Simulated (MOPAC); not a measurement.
## Run report: C2H5BrClSSbSi, frequency calculation (part 1 of 3)

- system: C2H5BrClSSbSi, SMILES S=CC(Cl)(Br)[SiH2][SbH2]
- method: PM6-D3H4, closed shell, dispersion D3H4 (MOPAC 23.2.5)

The geometry was optimised with PM6-D3H4.

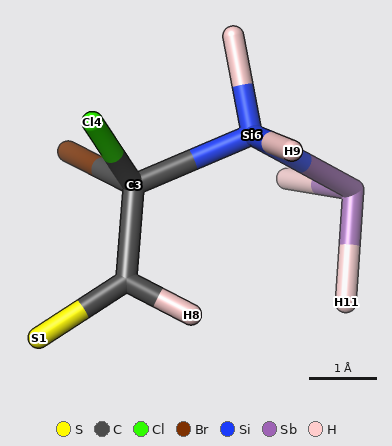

Figure 1. The structure (stick view, seen at a tilt; atoms are numbered from 1 in the order of the input). Sticks mark near contacts.

## The input (input.mop)
```
FORCE PM6-D3H4 AUX(PRECISION=9) THREADS=1
job C2H5BrClSSbSi

S     -0.013212 +1     0.013654 +1     0.076012 +1
C      1.576867 +1     0.001488 +1    -0.021476 +1
C      2.508829 +1     1.159898 +1    -0.002935 +1
Cl     2.410196 +1     1.992884 +1     1.573294 +1
Br     2.111315 +1     2.458356 +1    -1.460477 +1
Si     4.426161 +1     0.809866 +1    -0.152458 +1
Sb     5.376017 +1    -0.348802 +1    -2.198279 +1
H      2.092793 +1    -0.976464 +1    -0.087716 +1
H      4.674297 +1    -0.003876 +1     1.099625 +1
H      5.033353 +1     2.177294 +1     0.074886 +1
H      4.311726 +1    -1.693559 +1    -2.323974 +1
H      4.758910 +1     0.631972 +1    -3.468156 +1
```

Launch command:
```bash
mopac input.mop
```

## Output
```
MOPAC v23.2.5
PM6-D3H4 CALCULATION RESULTS

 *  PM6-D3H4   - CORRECT DISPERSION AND HYDROGEN BOND TERMS USING THE D3H4 METHOD
 *  FORCE      - FORCE CALCULATION SPECIFIED
 *  THREADS=1  - MULTI-THREADING NOT USED
 *  AUX        - OUTPUT AUXILIARY INFORMATION
FORCE PM6-D3H4 AUX(PRECISION=9) THREADS=1
 job C2H5BrClSSbSi

   ATOM   CHEMICAL          X               Y               Z
  NUMBER   SYMBOL      (ANGSTROMS)     (ANGSTROMS)     (ANGSTROMS)

     1       S         -0.01321200  *   0.01365400  *   0.07601200  *
     2       C          1.57686700  *   0.00148800  *  -0.02147600  *
     3       C          2.50882900  *   1.15989800  *  -0.00293500  *
     4      Cl          2.41019600  *   1.99288400  *   1.57329400  *
     5      Br          2.11131500  *   2.45835600  *  -1.46047700  *
     6      Si          4.42616100  *   0.80986600  *  -0.15245800  *
     7      Sb          5.37601700  *  -0.34880200  *  -2.19827900  *
     8       H          2.09279300  *  -0.97646400  *  -0.08771600  *
     9       H          4.67429700  *  -0.00387600  *   1.09962500  *
    10       H          5.03335300  *   2.17729400  *   0.07488600  *
    11       H          4.31172600  *  -1.69355900  *  -2.32397400  *
    12       H          4.75891000  *   0.63197200  *  -3.46815600  *

          CARTESIAN COORDINATES

    NO.       ATOM           X           Y           Z

     1         S         -0.0132      0.0137      0.0760
     2         C          1.5769      0.0015     -0.0215
     3         C          2.5088      1.1599     -0.0029
     4        Cl          2.4102      1.9929      1.5733
     5        Br          2.1113      2.4584     -1.4605
     6        Si          4.4262      0.8099     -0.1525
     7        Sb          5.3760     -0.3488     -2.1983
     8         H          2.0928     -0.9765     -0.0877
     9         H          4.6743     -0.0039      1.0996
    10         H          5.0334      2.1773      0.0749
    11         H          4.3117     -1.6936     -2.3240
    12         H          4.7589      0.6320     -3.4682

           Empirical Formula: C2 H5 S Cl Br Si Sb  =    12 atoms

      MOLECULAR POINT GROUP   :   C1

      RHF CALCULATION, NO. OF DOUBLY OCCUPIED LEVELS = 21

          HEAT OF FORMATION =      13.458293 KCALS/MOLE

          CARTESIAN COORDINATE DERIVATIVES

   NUMBER  ATOM         X            Y            Z

     1       S     -0.008007    -0.000085    -0.011159
     2       C     -0.018016    -0.000471    -0.014301
     3       C      0.023110     0.032508    -0.008174
     4      Cl      0.006014     0.007560     0.010888
     5      Br     -0.006147    -0.015814     0.000462
     6      Si     -0.001433    -0.006224    -0.000025
     7      Sb     -0.052331    -0.004397    -0.032516
     8       H      0.007889    -0.030058     0.029836
     9       H     -0.002757    -0.005078    -0.007085
    10       H      0.005053     0.003093     0.005446
    11       H      0.024942     0.037753    -0.001959
    12       H      0.021682    -0.018788     0.028586

 DIPOLE           X         Y         Z       TOTAL
 POINT-CHG.     7.347    -4.276    -1.964     8.725
 HYBRID        -5.243     1.706    -0.149     5.515
 SUM            2.104    -2.571    -2.113     3.937

          GRADIENT NORM =   0.11148

          TIME FOR SCF CALCULATION =    0.04

          TIME FOR DERIVATIVES     =    0.02

          MOLECULAR WEIGHT =  326.31

          ROTATIONAL CONSTANTS IN CM(-1)

          A =    0.02970786   B =    0.00943320   C =    0.00916153

           PRINCIPAL MOMENTS OF INERTIA IN UNITS OF 10**(-40)*GRAM-CM**2

          A =      942.2674   B =     2967.4722   C =     3055.4673

          ORIENTATION OF MOLECULE IN FORCE CALCULATION

    NO.       ATOM         X         Y         Z

     1          S      -3.4475   -0.7557    0.9452
     2          C      -1.8544   -0.7557    0.9452
     3          C      -0.9342    0.4122    0.9452
     4         Cl      -1.1354    1.3433    2.4554
     5         Br      -1.2516    1.6099   -0.6147
     6         Si       0.9913    0.0755    0.9350
     7         Sb       2.0734   -1.2008   -0.9703
     8          H      -1.3279   -1.7299    0.9737
     9          H       1.1686   -0.6534    2.2498
    10          H       1.5730    1.4616    1.1098
    11          H       1.0291   -2.5631   -1.0730
    12          H       1.5277   -0.3107   -2.3360

    FIRST DERIVATIVES WILL BE USED IN THE CALCULATION OF SECOND DERIVATIVES

          ESTIMATED TIME TO COMPLETE CALCULATION =        3.94 SECONDS

    FOR POINT-GROUP C1   THERE ARE   1 UNIQUE SYMMETRY FUNCTIONS.

 STEP:   1 TIME =     0.05 SECS, INTEGRAL =      0.05 TIME LEFT: 172799.90
 STEP:   2 TIME =     0.06 SECS, INTEGRAL =      0.11 TIME LEFT: 172799.84
 STEP:   3 TIME =     0.05 SECS, INTEGRAL =      0.16 TIME LEFT: 172799.79
 STEP:   4 TIME =     0.05 SECS, INTEGRAL =      0.21 TIME LEFT: 172799.74
 STEP:   5 TIME =     0.06 SECS, INTEGRAL =      0.27 TIME LEFT: 172799.68
 STEP:   6 TIME =     0.05 SECS, INTEGRAL =      0.32 TIME LEFT: 172799.63
 STEP:   7 TIME =     0.05 SECS, INTEGRAL =      0.36 TIME LEFT: 172799.58
 STEP:   8 TIME =     0.05 SECS, INTEGRAL =      0.41 TIME LEFT: 172799.54
 STEP:   9 TIME =     0.06 SECS, INTEGRAL =      0.47 TIME LEFT: 172799.48
 STEP:  10 TIME =     0.05 SECS, INTEGRAL =      0.52 TIME LEFT: 172799.43
 STEP:  11 TIME =     0.04 SECS, INTEGRAL =      0.56 TIME LEFT: 172799.39
 STEP:  12 TIME =     0.04 SECS, INTEGRAL =      0.60 TIME LEFT: 172799.34
 STEP:  13 TIME =     0.05 SECS, INTEGRAL =      0.65 TIME LEFT: 172799.30
 STEP:  14 TIME =     0.05 SECS, INTEGRAL =      0.70 TIME LEFT: 172799.25
 STEP:  15 TIME =     0.04 SECS, INTEGRAL =      0.74 TIME LEFT: 172799.21
 STEP:  16 TIME =     0.04 SECS, INTEGRAL =      0.78 TIME LEFT: 172799.16
 STEP:  17 TIME =     0.04 SECS, INTEGRAL =      0.82 TIME LEFT: 172799.12
 STEP:  18 TIME =     0.04 SECS, INTEGRAL =      0.86 TIME LEFT: 172799.08
 STEP:  19 TIME =     0.04 SECS, INTEGRAL =      0.91 TIME LEFT: 172799.04
 STEP:  20 TIME =     0.04 SECS, INTEGRAL =      0.95 TIME LEFT: 172799.00
 STEP:  21 TIME =     0.04 SECS, INTEGRAL =      0.99 TIME LEFT: 172798.96
 STEP:  22 TIME =     0.04 SECS, INTEGRAL =      1.03 TIME LEFT: 172798.91
 STEP:  23 TIME =     0.04 SECS, INTEGRAL =      1.07 TIME LEFT: 172798.87
 STEP:  24 TIME =     0.06 SECS, INTEGRAL =      1.14 TIME LEFT: 172798.81
 STEP:  25 TIME =     0.05 SECS, INTEGRAL =      1.19 TIME LEFT: 172798.75
 STEP:  26 TIME =     0.04 SECS, INTEGRAL =      1.23 TIME LEFT: 172798.71
 STEP:  27 TIME =     0.04 SECS, INTEGRAL =      1.27 TIME LEFT: 172798.68
 STEP:  28 TIME =     0.04 SECS, INTEGRAL =      1.31 TIME LEFT: 172798.64
 STEP:  29 TIME =     0.04 SECS, INTEGRAL =      1.35 TIME LEFT: 172798.59
 STEP:  30 TIME =     0.04 SECS, INTEGRAL =      1.39 TIME LEFT: 172798.55
 STEP:  31 TIME =     0.04 SECS, INTEGRAL =      1.43 TIME LEFT: 172798.51
 STEP:  32 TIME =     0.04 SECS, INTEGRAL =      1.47 TIME LEFT: 172798.47
 STEP:  33 TIME =     0.04 SECS, INTEGRAL =      1.51 TIME LEFT: 172798.43
 STEP:  34 TIME =     0.04 SECS, INTEGRAL =      1.55 TIME LEFT: 172798.39
 STEP:  35 TIME =     0.04 SECS, INTEGRAL =      1.59 TIME LEFT: 172798.35
 STEP:  36 TIME =     0.04 SECS, INTEGRAL =      1.63 TIME LEFT: 172798.31

(To convert to Hartree/Bohr^2, multiply by (10^(-21) x N x a0^2)/(4.184 x 627.51) =  0.0642)

           FORCE MATRIX IN MILLIDYNES/ANGSTROM

                  S  1       C  2       C  3      Cl  4      Br  5      Si  6
 ------------------------------------------------------------------------------
     S    1   6.321551
     C    2   5.156924  10.599999
     C    3   0.706854   3.872936   7.970482
    Cl    4   0.092360   0.787493   2.391573   3.618221
    Br    5   0.123686   0.579209   1.669457   0.564495   2.800467
    Si    6   0.032591   0.342290   2.059116   0.366096   0.311123   6.717896
    Sb    7   0.006414   0.014974   0.128634   0.044629   0.083601   2.133094
     H    8   0.737567   3.361322   0.671874   0.031424   0.029800   0.083255
     H    9   0.008434   0.009437   0.131610   0.027768   0.057113   2.347453
     H   10   0.008139   0.029997   0.147611   0.033728   0.026556   2.326251
     H   11   0.002670   0.004194   0.011780   0.011025   0.002555   0.181551
     H   12   0.001934   0.002635   0.012156   0.009961   0.005483   0.176243

                 Sb  7       H  8       H  9       H 10       H 11       H 12
 ------------------------------------------------------------------------------
    Sb    7   4.976605
     H    8   0.030938   4.082276
     H    9   0.155916   0.004468   2.482153
     H   10   0.150766   0.005573   0.194379   2.471811
     H   11   2.497214   0.002942   0.012403   0.040139   2.575548
     H   12   2.497176   0.001087   0.040585   0.012017   0.218467   2.573159

          HEAT OF FORMATION =      13.458293 KCALS/MOLE

          ZERO POINT ENERGY      34.090 KCAL/MOL

         NOTE: SYSTEM IS NOT A GROUND STATE, THEREFORE ZERO POINT
         ENERGY IS NOT MEANINGFULL. ZERO POINT ENERGY PRINTED
         DOES NOT INCLUDE THE  1 IMAGINARY FREQUENCIES

           NORMAL COORDINATE ANALYSIS (Total motion = 1 Angstrom)

   Root No.       1         2         3         4         5         6         7         8

                 1 A       2 A       3 A       4 A       5 A       6 A       7 A       8 A

                 -66.6      52.3      63.9      93.3     114.9     124.5     158.3     217.0

           1   -0.0214    0.0410    0.0609    0.0168    0.0078   -0.0144    0.0760   -0.0354
           2    0.0151   -0.0513   -0.0732   -0.0222    0.0341    0.0285    0.1031   -0.0024
           3    0.1185   -0.0022    0.0006    0.0008   -0.0200    0.0048   -0.0237   -0.0214
           4   -0.0208    0.0408    0.0601    0.0162    0.0083   -0.0133    0.0743   -0.0305
           5   -0.0029   -0.0067   -0.0181    0.0017   -0.0110   -0.0005    0.0037   -0.0421
           6   -0.1152   -0.0545    0.0000   -0.0026   -0.0598    0.0164   -0.0525   -0.0788
           7   -0.0106    0.0110    0.0261    0.0048    0.0233   -0.0063    0.0636    0.0050
           8   -0.0115    0.0168    0.0091    0.0114   -0.0248   -0.0064    0.0143   -0.0708
           9   -0.0240   -0.0192    0.0353   -0.0090   -0.0381    0.0226    0.0174   -0.0049
          10   -0.0333   -0.0149   -0.0796    0.0073    0.0942   -0.0376   -0.0734    0.0237
          11   -0.0315   -0.0214    0.0377    0.0157   -0.0781   -0.0184    0.0011    0.0577
          12   -0.0202   -0.0005   -0.0039   -0.0105    0.0075    0.0239    0.0048   -0.0926
          13    0.0166   -0.0145    0.0889   -0.0136   -0.0074    0.0122   -0.0472    0.0018
          14    0.0096    0.0469   -0.0264    0.0130   -0.0232   -0.0162   -0.0232   -0.0203
          15   -0.0179    0.0081   -0.0115   -0.0010   -0.0289    0.0063    0.0111    0.0649
          16   -0.0121    0.0179    0.0273   -0.0005    0.0296    0.0064    0.0637    0.0276
          17   -0.0227    0.0577    0.0160   -0.0198    0.0488    0.0583   -0.0233    0.0263
          18    0.0097   -0.0301    0.0529    0.0123    0.0274   -0.0435    0.0492    0.0008
          19    0.0107   -0.0067   -0.0656   -0.0003   -0.0339    0.0063    0.0034   -0.0023
          20    0.0060   -0.0255    0.0216   -0.0065    0.0186   -0.0077   -0.0077    0.0009
          21    0.0011    0.0107   -0.0081    0.0031    0.0258   -0.0040   -0.0106    0.0003
          22   -0.0317    0.0647    0.0869    0.0262   -0.0105   -0.0219    0.0443   -0.0553
          23   -0.0161    0.0043   -0.0049    0.0065   -0.0212   -0.0035   -0.0097   -0.0584
          24   -0.4096   -0.1264   -0.0290   -0.0002   -0.1208    0.0258   -0.1533   -0.2405
          25   -0.0423    0.0533    0.0324   -0.0441    0.0421    0.0730    0.0291    0.0917
          26   -0.0505    0.1136    0.0057   -0.0476    0.0772    0.1200   -0.0538    0.0933
          27   -0.0019   -0.0036    0.0457    0.0027    0.0403   -0.0182    0.0366    0.0277
          28   -0.0061   -0.0033    0.0370    0.0306    0.0009   -0.0315    0.0859   -0.0321
          29   -0.0299    0.0742    0.0094   -0.0371    0.0642    0.0836   -0.0381    0.0613
          30    0.0458   -0.0953    0.0683    0.0460   -0.0069   -0.1140    0.0861   -0.0750
          31    0.0037    0.0144   -0.1240   -0.1945   -0.1440   -0.1318    0.0020   -0.0438
          32    0.0140   -0.0508    0.0655    0.1621    0.1049    0.1087   -0.0109    0.0320
          33   -0.0356    0.1273   -0.0002   -0.2506   -0.0074   -0.1330    0.0421    0.0063
          34    0.0317   -0.0661   -0.0836    0.2734    0.0348    0.2097   -0.0803    0.0011
          35    0.0321   -0.1205    0.0758    0.2239    0.0974    0.0984   -0.0031    0.0252
          36    0.0098   -0.0274    0.0342    0.0432    0.0488   -0.0164    0.0258    0.0142

   Root No.       9        10        11        12        13        14        15        16

                 9 A      10 A      11 A      12 A      13 A      14 A      15 A      16 A

                 242.9     300.0     392.7     425.9     491.9     529.2     554.9     683.9

           1   -0.0122   -0.0747   -0.0035   -0.0278    0.0021   -0.0012    0.0045    0.0065
           2   -0.0313   -0.0364   -0.0012   -0.0156   -0.0077    0.0001   -0.0019   -0.0029
           3   -0.0313    0.0028    0.0004    0.0006    0.0040    0.0003    0.0008   -0.0060
           4   -0.0109   -0.0593   -0.0018   -0.0154    0.0016   -0.0002    0.0006   -0.0021
           5    0.0663    0.0496    0.0050    0.0589    0.1036    0.0000    0.0339    0.0522
           6   -0.1109    0.0200    0.0008    0.0007   -0.0106    0.0006   -0.0022    0.0526
           7   -0.0138    0.0193    0.0007    0.0609    0.0064   -0.0008    0.0037    0.0225
           8    0.0683    0.0020    0.0047    0.0100    0.0929    0.0012    0.0238    0.0140
           9    0.0738    0.0007   -0.0056    0.0086   -0.0664   -0.0031   -0.0126    0.1401
          10    0.0293   -0.0115   -0.0000   -0.0130   -0.0027    0.0014   -0.0006    0.0053
          11    0.0543   -0.0032   -0.0017   -0.0044   -0.0257   -0.0040   -0.0063   -0.0298
          12    0.0862    0.0123   -0.0043   -0.0023   -0.0257   -0.0060   -0.0066   -0.0460
          13   -0.0046   -0.0086    0.0004   -0.0040    0.0041   -0.0003    0.0003   -0.0025
          14   -0.0260    0.0127   -0.0036   -0.0004   -0.0192   -0.0000   -0.0027    0.0046
          15   -0.0036   -0.0166    0.0039   -0.0010    0.0214    0.0004    0.0031   -0.0053
          16   -0.0207    0.0960    0.0048    0.0860   -0.0165   -0.0003   -0.0118   -0.0190
          17    0.0037    0.0315    0.0189   -0.0609    0.0181    0.0216   -0.0257    0.0072
          18   -0.0070    0.0890   -0.0099   -0.0810   -0.0002    0.0345    0.0159    0.0029
          19    0.0044    0.0115    0.0004   -0.0142    0.0012   -0.0054    0.0009    0.0008
          20   -0.0046   -0.0125    0.0002    0.0146   -0.0028   -0.0007    0.0032   -0.0021
          21   -0.0051   -0.0191   -0.0003    0.0213   -0.0012   -0.0030   -0.0022   -0.0001
          22    0.0137   -0.0612   -0.0007   -0.0284    0.0311    0.0009    0.0083   -0.0000
          23    0.0674    0.0460    0.0057    0.0481    0.1180    0.0013    0.0361    0.0422
          24   -0.4217    0.0610    0.0100    0.0049    0.0904    0.0093    0.0207   -0.1830
          25   -0.0117    0.0800   -0.0974    0.1266   -0.1427    0.0368    0.1243    0.1671
          26   -0.0176    0.0614   -0.2014   -0.0703    0.0089   -0.0119    0.1140   -0.0816
          27   -0.0194    0.1046   -0.1131   -0.0885    0.0117    0.0099    0.0707   -0.0690
          28    0.0150    0.0509    0.0442    0.1384    0.0784    0.0549   -0.1085   -0.1462
          29   -0.0116    0.0509   -0.0355   -0.0785   -0.0253   -0.0025    0.0410    0.0474
          30   -0.0026    0.0720    0.2496   -0.0907    0.0237    0.0304   -0.1556    0.1032
          31    0.0260   -0.0974   -0.1299    0.1025    0.0675    0.2912   -0.1345    0.0164
          32   -0.0193    0.0635    0.0831   -0.0674   -0.0443   -0.2021    0.0894   -0.0099
          33   -0.0198    0.0697    0.1665   -0.0606   -0.0873   -0.2218    0.1568   -0.0370
          34    0.0279   -0.1024    0.1015    0.0986   -0.1091    0.2939    0.1344   -0.0445
          35   -0.0259    0.0573   -0.1310   -0.0355    0.0971   -0.1737   -0.1385    0.0422
          36   -0.0276    0.0710   -0.1224   -0.0557    0.1043   -0.2265   -0.1423    0.0449

   Root No.      17        18        19        20        21        22        23        24

                17 A      18 A      19 A      20 A      21 A      22 A      23 A      24 A

                 712.6     791.8     815.6     854.6     892.4     901.7     963.5    1243.4
```

Cost: the MOPAC run behind this (12 atoms in its input) needed 2 s on one thread of Arm Neoverse N1. The host was shared with other jobs.
